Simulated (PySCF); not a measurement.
# C2H5NOSi (SMILES [H]/N=C\[SiH2]C=O): what the fields show

```xyz
10

N     2.3517   -0.1544   -0.0836
C     1.2154    0.0161   -0.5915
Si   -0.3838    0.6713    0.2277
C    -1.6537   -0.7550    0.0676
O    -2.1508   -1.3197    1.0076
H     2.4348    0.0798    0.9054
H     1.1574   -0.2432   -1.6499
H    -0.8682    1.7924   -0.5781
H    -0.1636    0.9906    1.6345
H    -1.9304   -1.0733   -0.9622
```

Geometry: GFN2-xTB.

Method: B3LYP/def2-SVPD, SCF density, gas phase in PySCF 2.14.0.

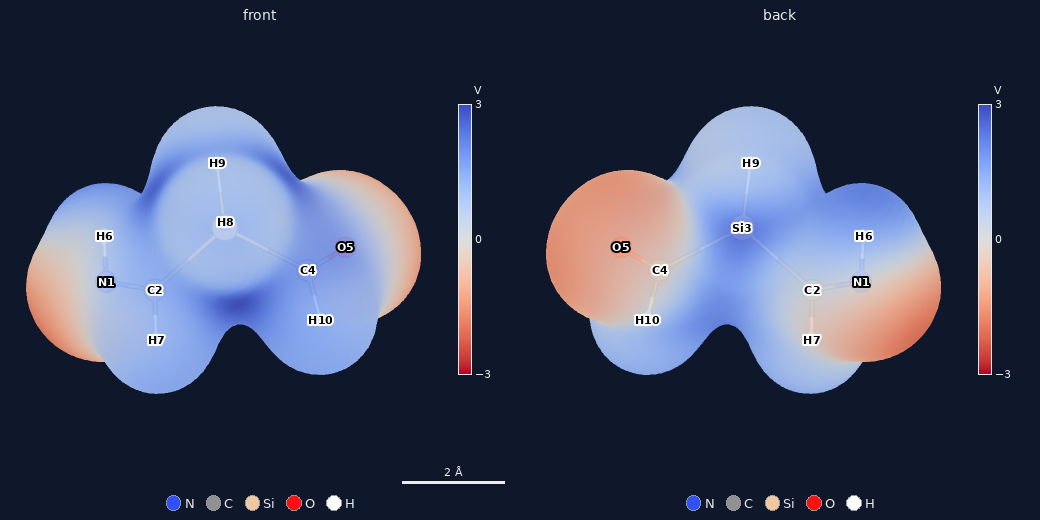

Figure 1. The electrostatic potential painted on the density surface at 0.004 e/bohr³, seen from the front and from behind; the colour scale runs from red (negative) to blue (positive).

### Where is the surface potential most negative and most positive?

The most negative region (about −1.9 V) lies over N1, the most positive (about +2.8 V) over Si3. N1 is a likely acceptor of a hydrogen bond.

### How polar is the molecule by this calculation?

Its dipole moment is 2.13 D.

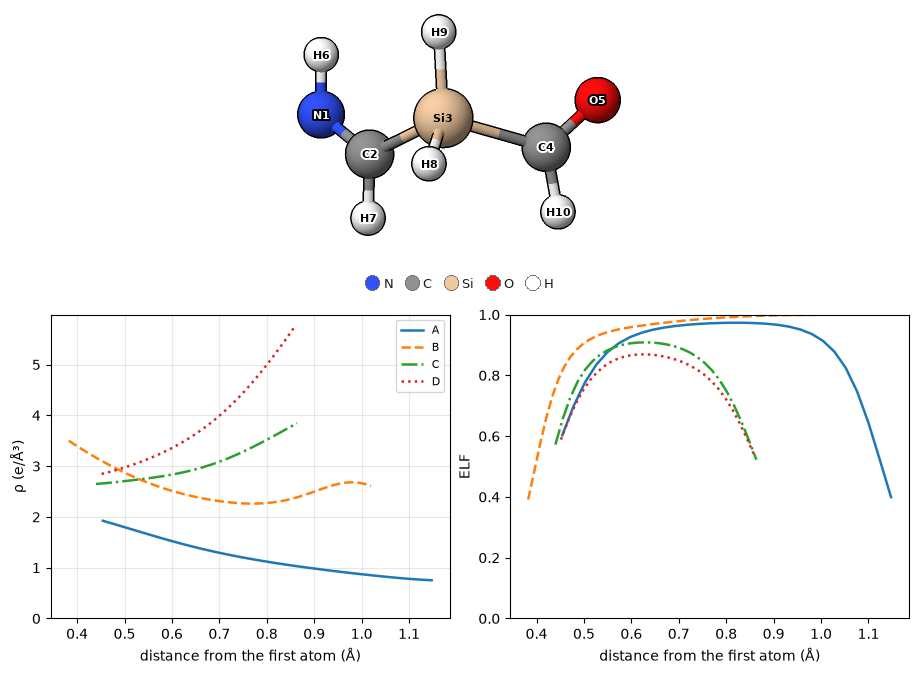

Figure 2. Total electron density and ELF along straight lines between neighbouring atoms. The curves leave out the atomic cores. The structure is drawn too.

### Which curve belongs to which contact (C–N, C–O, C–Si and N–H)? The first atom named is at distance zero.

Curve A: C–Si (1.91 Å): ρ is about 0.92 e/Å³ halfway; the ELF peaks at about 1 between the atoms; a covalent bond. Curve B: N–H (1.02 Å): ρ at the midpoint is about 2.8 e/Å³; the ELF climbs to about 1 towards the hydrogen, as it does in any bond to H; an ordinary covalent bond to hydrogen. Curve C: C–N (1.26 Å): the density is about 2.9 e/Å³ at the midpoint; the ELF peaks at about 0.90 between the atoms; a multiple bond. Curve D: C–O (1.20 Å): ρ at the midpoint is about 3.4 e/Å³; the ELF peaks at about 0.85 between the atoms; a short, multiple covalent bond.

The TDDFT B3LYP/def2-SVPD run behind this (10 atoms in its input) took 29 s of wall time on one thread of Arm Neoverse N1, with a peak memory of 0.59 GiB. The host was shared with other jobs, which can slow a run.
